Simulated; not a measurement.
Density-of-states calculation, with input and output: CmPt2 (part 1 of 2)

System: CmPt2 (6 atoms in the cell).
Method: DFT PBE+U by linear response, scalar-relativistic, plane waves, PAW, spin-polarised.

It belongs to a series of runs on one base structure; here: U by self-consistent. Figures and captions count atoms from 1; the log counts them from 0 in places.

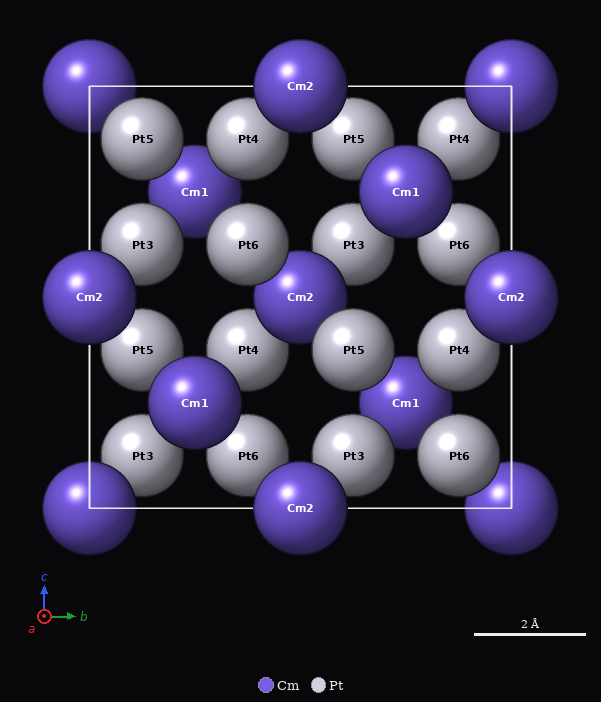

Fig. 1: The input geometry (spheres-only view of the cell 4 times as large as that of the calculation, set on its symmetry axes, along the a axis; atoms are numbered from 1 in the order of the input).

### Input file
```yaml
crystal:
  lattice:
    - [0.0, 3.8125026785, 3.8125026785]
    - [3.8125026785, 0.0, 3.8125026785]
    - [3.8125026785, 3.8125026785, 0.0]
  atoms:
    - { symbol: Cm, position: [0.75, 0.75, 0.75], spin: 7.0 }
    - { symbol: Cm, position: [0.5, 0.5, 0.5], spin: 7.0 }
    - { symbol: Pt, position: [0.125, 0.125, 0.125] }
    - { symbol: Pt, position: [0.625, 0.125, 0.125] }
    - { symbol: Pt, position: [0.125, 0.625, 0.125] }
    - { symbol: Pt, position: [0.125, 0.125, 0.625] }
basis:
  ecutwfc: 420
  ecutrho_ratio: 4
kpoints:
  mp_grid: { grid: [6, 6, 6] }
hamiltonian:
  xc: pbe
  hubbard:
    sites: [{ species: Cm, l: f, u_eff: self-consistent, starting_u: 4.0 }]
    lr: { qmesh: [2, 2, 2], max_cycles: 8 }
scf:
  occupations: { method: gaussian, width: 0.05 }
output:
  forces: true
  stress: true
  eigenvalues: true
  populations: true
  hubbard: { sites: [{ species: Cm, l: f }] }
  dos: { projected: true, de: 0.02 }
  write_density: true
  write_potential: true
  elf: true
  volumetric_format: npy
magnetization:
  spin_polarized: true
checkpoint:
  read: start.run
  write: ck
  compress: false
  write_wavefunctions: false
  write_every: 100000
```

Run as:
```bash
dft run input.yaml --threads 8 --pin off --max-ram 12288MiB --backend cpu --events-out ev --progress --plain --runs-dir out
```

### What the program printed
```
Warning: output.stress: scf.convergence.dr2_threshold = 1e-7 eV (the SCF's general default) is looser than the 6e-10 eV advised for a printed stress (1e-10 eV for each atom of the cell: 6). What an SCF threshold leaves in a stress goes as its square root, and in the free energy as the threshold itself, and one threshold admits the most on a small cell: of the crystals measured, under no hybrid functional and no lock of the moments, on runs that ended without the residual-converged pass, on stresses that held no estimate of that error, the worst erred by over 100 MPa in a component at 1e-7 eV an atom and by under 5 at 1e-10. Set scf.convergence.dr2_threshold to 6e-10 eV or tighter. The threshold is an SCF's pass mark: one that does not reach it within its budget of iterations ends unconverged, or closes short of it on a stop that the run arms, and scf.convergence.dr2_threshold's page says what that costs each kind of run
Warning: checkpoint.read: the saved state's DFT+U term is not this run's: `term`: saved at its own U and V, current at U and V computed by this input's settings. As far as this difference goes, the run starts from the state. It converges under its own deck, and can end on the saved state's solution where another lies lower in energy: compare its result with that of a run that reads no state
Cm: projections on atomic orbitals take those of the free atom [Xe 4f14 5d10] 5f7 6s2 6p6 6d1 7s2, of charge +0.00 (hamiltonian.pseudopotentials.projection_atoms); the dataset's partial waves leave at most 1.5e-4 of an orbital's norm unspanned inside its sphere
Pt: projections on atomic orbitals take those of the free atom [Kr 4d10 4f14] 5s2 5p6 5d9 6s1, of charge +0.00 (hamiltonian.pseudopotentials.projection_atoms); the dataset's partial waves leave at most 9.1e-5 of an orbital's norm unspanned inside its sphere
Engine: dft, aarch64-unknown-linux-gnu
Pseudopotentials: kind: paw
Pseudopotential: Cm, paw, valence charge 18, recommended cutoff 420 eV (normal), Cm.paw
Pseudopotential: Pt, paw, valence charge 18, recommended cutoff 420 eV (normal), Pt.paw
Functional definition: PBE
  parameter kappa = 0.804
  parameter beta = 0.06672455060314922
  exchange = pbe_x(kappa = kappa, mu = beta*pi^2/3)
  correlation = pbe_c(beta = beta)
davidson cushion auto → off  (block headroom 13 ≥ Hubbard manifold empty extent 7; pin scf.eigensolver.cushion to override)
LR-U cycle 1: input U_eff = [4.000, 4.000] eV
Crystal: 6 atoms, lattice volume = 110.831 Å³
Basis set: ecut = 420 eV, 2109 PW (Γ), exchange–correlation on 80×80×80 points (8 copies of the dense FFT grid, shifted against one another)
Bands: 74, of which v1, the nominal top of the filled ones, is band 54 counted from 1 (53 counted from 0)
Symmetry: 48 space group operations
Space group: Fd-3m (ITA 227), of the structure as read, at distance tolerance 4.8e-5 Å
Magnetic group: BNS 227.128 (UNI 1630), of the structure as read, at distance tolerance 4.8e-5 Å
k-points: 16 of 216
Non-local potential: Cm, projectors of the file, l = 0: 3, l = 1: 2, l = 2: 2, l = 3: 3
Non-local potential: Pt, projectors of the file, l = 0: 3, l = 1: 2, l = 2: 2, l = 3: 1
PAW form: soft (Blöchl's): semilocal exchange-correlation on the pseudo side does not see the compensation charge
PAW one-centre angular grid: Cm, 590 points (default); XC on 64 Gauss nodes
PAW one-centre angular grid: Pt, 590 points (default); XC on 64 Gauss nodes
Initial density: read from a saved state, or passed on in memory by an earlier SCF of this step, an earlier step, the calling program or the single point that the run made first
Starting moments: Σ|m| = 14 μB on 2 of 6 sites; this step starts from the density that it was given
Initial wavefunctions: pseudopotential atomic-orbital guess
Functional: x = pbe(κ = 0.804, μ = 0.2195149727645171), c = pbe(β = 0.06672455060314922)
iter 1 solved again at ethr=5.59e-7 eV; its pass at ethr=1.00e-1 eV (dr2=6.04e-4 eV) is discarded
SCF iter   1: F=—  HF=-82485.852335 eV  |F-HF|=—  |Δ(HF+E_count)|=         —  Δρ=3.38e-6 (↑3.17e-6 ↓3.38e-6)  dr2=2.93e-8  dr2_m=3.63e-9  M=14.259 μB ∫|m|=14.535 μB  β_m=0.30  ethr=5.59e-7  ⟨swp⟩=11.3  Hψ=18968  notcnv=0
eigensolver tolerance schedule: the retry pair's looser diagonalisation over-reported the residual by 20654.65 of it (diagonalisation noise at 0.13 of the residual, at the tolerance the schedule requests for it); recorded, not acted on — ethr = c·dr2/N_el stays at c = 1.0e-1
preconditioner: auto → Kerker (q_TF=auto, 2.717 Å⁻¹)  [metal: Δε(μ)=0.006 eV  Ē_g=10.431 eV  σ=0.050 eV  W_gap=0.07  n_scr=26 (ndim 8)  ℏωp=29.9 eV  f_vac=0.000  D(μ)=4.17/eV (n_scr^D=26)]
spin=Collinear: Kerker preconditioning applied to the charge; magnetization (m = ρ↑ − ρ↓) channel mixes plain (no charge-response kernel on spin).
SCF iter   2: F=—  HF=-82485.852336 eV  |F-HF|=—  |Δ(HF+E_count)|=   3.98e-7  Δρ=2.46e-6 (↑1.90e-6 ↓2.46e-6)  dr2=1.30e-8  dr2_m=1.54e-9  M=14.259 μB ∫|m|=14.535 μB  β_m=0.51  ethr=2.71e-11  ⟨swp⟩=5.1  Hψ=8346  notcnv=0
SCF iter   3: F=—  HF=-82485.852336 eV  |F-HF|=—  |Δ(HF+E_count)|=   7.33e-9  Δρ=1.17e-6 (↑8.10e-7 ↓1.17e-6)  dr2=2.54e-9  dr2_m=4.05e-10  M=14.259 μB ∫|m|=14.535 μB  β_m=0.63  ethr=1.20e-11  ⟨swp⟩=2.8  Hψ=4321  notcnv=0
SCF iter   4: F=—  HF=-82485.852336 eV  |F-HF|=—  |Δ(HF+E_count)|=   3.11e-9  Δρ=4.02e-7 (↑2.44e-7 ↓4.02e-7)  dr2=3.14e-10  dr2_m=4.79e-11  M=14.259 μB ∫|m|=14.535 μB  β_m=0.81  ethr=3.04e-12 (applied; sched 2.35e-12)  ⟨swp⟩=3.2  Hψ=5147  notcnv=0
SCF iter   5: F=—  HF=-82485.852336 eV  |F-HF|=—  |Δ(HF+E_count)|=  2.91e-10  Δρ=9.20e-8 (↑9.20e-8 ↓8.13e-8)  dr2=2.84e-11  dr2_m=2.27e-12  M=14.259 μB ∫|m|=14.535 μB  β_m=0.76  ethr=2.36e-12 (applied; sched 1.00e-12)  ⟨swp⟩=2.6  Hψ=4145  notcnv=0
SCF iter   6: F=-82485.852336 eV  HF=-82485.852336 eV  |F-HF|=0.00e0  |Δ(HF+E_count)|=    0.00e0  Δρ=4.37e-8 (↑4.37e-8 ↓4.31e-8)  dr2=1.33e-12  dr2_m=1.44e-12  M=14.259 μB ∫|m|=14.535 μB  ethr=2.32e-12 (applied; sched 1.00e-12)  ⟨swp⟩=2.0  Hψ=4098  notcnv=0
SCF 1 converged in 6 iterations: F = -82485.852336 eV  dr2 = 1.33e-12
  greatest PAW one-centre occupation: 1.000 electrons in one spin orbital (limit 2), on the Pt atom at site 2 (counted from 0), in its partial waves of l = 0
NSCF: frozen V_eff on 16 k-points
NSCF: frozen V_eff on 64 k-points
DFPT response loops at q = (0, 0, -0.5) (fractional): preconditioner auto → Kerker (q_TF=auto, 2.717 Å⁻¹) (partly filled bands, converged f_vac=0.000); β = 1.00, the filter's whole step (`scf.mixing.beta` (0.30) is not read by the response loops under this deck's `scf.mixing.preconditioner`; to damp them name `kerker` or `kerker_dos`, under which they read `scf.mixing.beta`, and type it under 1.00, their step now; both keys bind the ground state too); Broyden in place of MSR1
NSCF: frozen V_eff on 60 k-points
DFPT response loops at q = (0, -0.5, -0.5) (fractional): mixed as the last ones told, above
NSCF: frozen V_eff on 16 k-points
DFPT response loops at q = (0, 0, 0) (fractional): mixed as the last ones told, above
LR-U cycle 1: largest |computed − input| of the U and V asked for = 0.6737 eV
LR-U cycle 2: input U_eff = [3.326, 3.326] eV
Initial density: handed on by an earlier stage of this run
Initial wavefunctions: pseudopotential atomic-orbital guess (no wavefunctions were taken with the density)
iter 1 solved again at ethr=2.78e-6 eV; its pass at ethr=1.00e-1 eV (dr2=3.01e-3 eV) is discarded
SCF iter   1: F=—  HF=-82485.942645 eV  |F-HF|=—  |Δ(HF+E_count)|=         —  Δρ=1.25e-3 (↑4.13e-4 ↓1.25e-3)  dr2=2.46e-3  dr2_m=6.36e-4  M=14.225 μB ∫|m|=14.466 μB  β_m=0.30  ethr=2.78e-6  ⟨swp⟩=10.5  Hψ=18186  notcnv=1
preconditioner: auto → Kerker (q_TF=auto, 2.717 Å⁻¹)  [metal: Δε(μ)=0.012 eV  Ē_g=10.255 eV  σ=0.050 eV  W_gap=0.13  n_scr=26 (ndim 8)  ℏωp=29.9 eV  f_vac=0.000  D(μ)=3.93/eV (n_scr^D=26)]
spin=Collinear: Kerker preconditioning applied to the charge; magnetization (m = ρ↑ − ρ↓) channel mixes plain (no charge-response kernel on spin).
SCF iter   2: F=—  HF=-82485.942540 eV  |F-HF|=—  |Δ(HF+E_count)|=   1.05e-4  Δρ=8.52e-4 (↑3.50e-4 ↓8.52e-4)  dr2=8.23e-4  dr2_m=3.56e-4  M=14.222 μB ∫|m|=14.461 μB  β_m=0.59  ethr=2.28e-6  ⟨swp⟩=2.0  Hψ=4099  notcnv=0
iter 3 solved again at ethr=4.01e-8 eV; its pass at ethr=7.62e-7 eV (dr2=4.33e-5 eV) is discarded
SCF iter   3: F=—  HF=-82485.942558 eV  |F-HF|=—  |Δ(HF+E_count)|=   1.83e-5  Δρ=1.73e-4 (↑1.10e-4 ↓1.73e-4)  dr2=4.18e-5  dr2_m=1.78e-5  M=14.215 μB ∫|m|=14.447 μB  β_m=0.67  ethr=4.01e-8  ⟨swp⟩=2.8  Hψ=8432  notcnv=0
SCF iter   4: F=—  HF=-82485.942563 eV  |F-HF|=—  |Δ(HF+E_count)|=   4.21e-6  Δρ=3.65e-5 (↑3.65e-5 ↓3.25e-5)  dr2=2.20e-6  dr2_m=6.75e-7  M=14.212 μB ∫|m|=14.441 μB  β_m=0.83  ethr=3.87e-8  ⟨swp⟩=3.1  Hψ=4704  notcnv=0
SCF iter   5: F=—  HF=-82485.942566 eV  |F-HF|=—  |Δ(HF+E_count)|=   3.26e-6  Δρ=6.85e-6 (↑6.85e-6 ↓6.68e-6)  dr2=1.60e-8  dr2_m=4.18e-8  M=14.211 μB ∫|m|=14.439 μB  β_m=0.82  ethr=2.04e-9  ⟨swp⟩=3.2  Hψ=5298  notcnv=0
SCF iter   6: F=—  HF=-82485.942566 eV  |F-HF|=—  |Δ(HF+E_count)|=   5.99e-8  Δρ=3.49e-6 (↑2.88e-6 ↓3.49e-6)  dr2=3.28e-9  dr2_m=9.17e-9  M=14.211 μB ∫|m|=14.439 μB  β_m=0.91  ethr=1.48e-11  ⟨swp⟩=4.0  Hψ=6602  notcnv=0
SCF iter   7: F=—  HF=-82485.942566 eV  |F-HF|=—  |Δ(HF+E_count)|=   3.56e-8  Δρ=1.83e-6 (↑1.83e-6 ↓1.15e-6)  dr2=2.54e-9  dr2_m=1.57e-9  M=14.210 μB ∫|m|=14.438 μB  β_m=0.95  ethr=3.59e-12 (applied; sched 3.04e-12)  ⟨swp⟩=3.8  Hψ=5747  notcnv=0
SCF iter   8: F=—  HF=-82485.942566 eV  |F-HF|=—  |Δ(HF+E_count)|=   3.51e-9  Δρ=3.50e-7 (↑3.50e-7 ↓2.71e-7)  dr2=5.96e-11  dr2_m=8.37e-11  M=14.210 μB ∫|m|=14.438 μB  β_m=0.90  ethr=2.97e-12 (applied; sched 2.36e-12)  ⟨swp⟩=3.2  Hψ=5165  notcnv=0
SCF iter   9: F=—  HF=-82485.942566 eV  |F-HF|=—  |Δ(HF+E_count)|=  1.60e-10  Δρ=1.15e-7 (↑1.15e-7 ↓6.06e-8)  dr2=3.54e-11  dr2_m=4.87e-12  M=14.210 μB ∫|m|=14.438 μB  β_m=0.95  ethr=2.32e-12 (applied; sched 1.00e-12)  ⟨swp⟩=2.0  Hψ=4098  notcnv=0
SCF iter  10: F=-82485.942566 eV  HF=-82485.942566 eV  |F-HF|=2.91e-11  |Δ(HF+E_count)|=  1.46e-11  Δρ=2.79e-8 (↑2.14e-8 ↓2.79e-8)  dr2=1.51e-12  dr2_m=2.54e-13  M=14.210 μB ∫|m|=14.438 μB  ethr=2.32e-12 (applied; sched 1.00e-12)  ⟨swp⟩=2.0  Hψ=4098  notcnv=0
SCF 2 converged in 10 iterations: F = -82485.942566 eV  dr2 = 1.51e-12
  greatest PAW one-centre occupation: 1.000 electrons in one spin orbital (limit 2), on the Pt atom at site 5 (counted from 0), in its partial waves of l = 0
NSCF: frozen V_eff on 16 k-points
NSCF: frozen V_eff on 64 k-points
DFPT response loops at q = (0, 0, -0.5) (fractional): mixed as the last ones told, above
NSCF: frozen V_eff on 60 k-points
DFPT response loops at q = (0, -0.5, -0.5) (fractional): mixed as the last ones told, above
NSCF: frozen V_eff on 16 k-points
DFPT response loops at q = (0, 0, 0) (fractional): mixed as the last ones told, above
LR-U cycle 2: largest |computed − input| of the U and V asked for = 0.0426 eV
LR-U cycle 3: input U_eff = [3.369, 3.369] eV
iter 1 solved again at ethr=5.70e-7 eV; its pass at ethr=1.00e-1 eV (dr2=6.15e-4 eV) is discarded
SCF iter   1: F=—  HF=-82485.936485 eV  |F-HF|=—  |Δ(HF+E_count)|=         —  Δρ=8.67e-5 (↑2.70e-5 ↓8.67e-5)  dr2=1.20e-5  dr2_m=3.02e-6  M=14.212 μB ∫|m|=14.443 μB  β_m=0.30  ethr=5.70e-7  ⟨swp⟩=11.3  Hψ=18921  notcnv=0
preconditioner: auto → Kerker (q_TF=auto, 2.717 Å⁻¹)  [metal: Δε(μ)=0.028 eV  Ē_g=10.267 eV  σ=0.050 eV  W_gap=0.29  n_scr=26 (ndim 8)  ℏωp=29.9 eV  f_vac=0.000  D(μ)=3.88/eV (n_scr^D=26)]
spin=Collinear: Kerker preconditioning applied to the charge; magnetization (m = ρ↑ − ρ↓) channel mixes plain (no charge-response kernel on spin).
SCF iter   2: F=—  HF=-82485.936485 eV  |F-HF|=—  |Δ(HF+E_count)|=   1.69e-7  Δρ=5.98e-5 (↑2.36e-5 ↓5.98e-5)  dr2=4.20e-6  dr2_m=1.72e-6  M=14.213 μB ∫|m|=14.443 μB  β_m=0.60  ethr=1.11e-8  ⟨swp⟩=2.8  Hψ=4163  notcnv=0
iter 3 solved again at ethr=1.78e-10 eV; its pass at ethr=3.89e-9 eV (dr2=1.92e-7 eV) is discarded
SCF iter   3: F=—  HF=-82485.936485 eV  |F-HF|=—  |Δ(HF+E_count)|=   3.75e-8  Δρ=1.11e-5 (↑7.48e-6 ↓1.11e-5)  dr2=1.85e-7  dr2_m=7.47e-8  M=14.213 μB ∫|m|=14.444 μB  β_m=0.67  ethr=1.78e-10  ⟨swp⟩=3.3  Hψ=8721  notcnv=0
SCF iter   4: F=—  HF=-82485.936485 eV  |F-HF|=—  |Δ(HF+E_count)|=   1.35e-8  Δρ=2.38e-6 (↑2.38e-6 ↓2.29e-6)  dr2=1.28e-8  dr2_m=2.82e-9  M=14.213 μB ∫|m|=14.445 μB  β_m=0.84  ethr=1.72e-10  ⟨swp⟩=3.1  Hψ=4712  notcnv=0
SCF iter   5: F=—  HF=-82485.936485 eV  |F-HF|=—  |Δ(HF+E_count)|=   1.43e-8  Δρ=6.19e-7 (↑6.19e-7 ↓4.71e-7)  dr2=2.19e-10  dr2_m=2.44e-10  M=14.213 μB ∫|m|=14.445 μB  β_m=0.79  ethr=1.19e-11  ⟨swp⟩=3.1  Hψ=5265  notcnv=0
SCF iter   6: F=—  HF=-82485.936485 eV  |F-HF|=—  |Δ(HF+E_count)|=  1.89e-10  Δρ=2.33e-7 (↑2.22e-7 ↓2.33e-7)  dr2=2.57e-11  dr2_m=4.39e-11  M=14.213 μB ∫|m|=14.445 μB  β_m=0.90  ethr=2.67e-12 (applied; sched 1.00e-12)  ⟨swp⟩=3.0  Hψ=4455  notcnv=0
SCF iter   7: F=—  HF=-82485.936485 eV  |F-HF|=—  |Δ(HF+E_count)|=  1.89e-10  Δρ=1.09e-7 (↑1.09e-7 ↓9.10e-8)  dr2=1.58e-11  dr2_m=6.46e-12  M=14.213 μB ∫|m|=14.445 μB  β_m=0.95  ethr=2.32e-12 (applied; sched 1.00e-12)  ⟨swp⟩=2.0  Hψ=4098  notcnv=0
SCF iter   8: F=-82485.936485 eV  HF=-82485.936485 eV  |F-HF|=2.91e-11  |Δ(HF+E_count)|=  2.91e-11  Δρ=3.42e-8 (↑3.42e-8 ↓2.32e-8)  dr2=5.00e-13  dr2_m=7.69e-13  M=14.213 μB ∫|m|=14.445 μB  ethr=2.32e-12 (applied; sched 1.00e-12)  ⟨swp⟩=2.0  Hψ=4098  notcnv=0
SCF 3 converged in 8 iterations: F = -82485.936485 eV  dr2 = 5.00e-13
NSCF: frozen V_eff on 16 k-points
NSCF: frozen V_eff on 64 k-points
DFPT response loops at q = (0, 0, -0.5) (fractional): mixed as the last ones told, above
NSCF: frozen V_eff on 60 k-points
DFPT response loops at q = (0, -0.5, -0.5) (fractional): mixed as the last ones told, above
NSCF: frozen V_eff on 16 k-points
DFPT response loops at q = (0, 0, 0) (fractional): mixed as the last ones told, above
LR-U cycle 3: largest |computed − input| of the U and V asked for = 0.0031 eV
LR-U result after 3 cycle(s), on the 2×2×2 q mesh at shift [0, 0, 0]:
  orbit [0, 1]: n₀ = 7.0940, χ₀ = -0.0637 eV⁻¹, χ = -0.0524 eV⁻¹, U = 3.366 eV (written back: yes)
  q = [0.0000, 0.0000, 0.0000], weight 0.1250: sites [0] shifted on 16 pairs of k-points with 74 bands, 7 passes, the loops' stops and last bands leave some 7.0e-6 eV⁻¹ in χ
  q = [0.0000, 0.0000, -0.5000], weight 0.5000: sites [0] shifted on 32 pairs of k-points with 74 bands, 7 passes, the loops' stops and last bands leave some 7.5e-6 eV⁻¹ in χ
  q = [0.0000, -0.5000, -0.5000], weight 0.3750: sites [0] shifted on 30 pairs of k-points with 74 bands, 7 passes, the loops' stops and last bands leave some 7.3e-6 eV⁻¹ in χ
iter 1 solved again at ethr=1.99e-6 eV; its pass at ethr=3.10e-3 eV (dr2=2.15e-3 eV) is discarded
```

The run behind this (6 atoms in its input) took 2.3 min of wall time on 8 threads of Arm Neoverse V2, with a peak memory of 1.7 GiB. The host was shared, so the time is rough. The program was a development build.
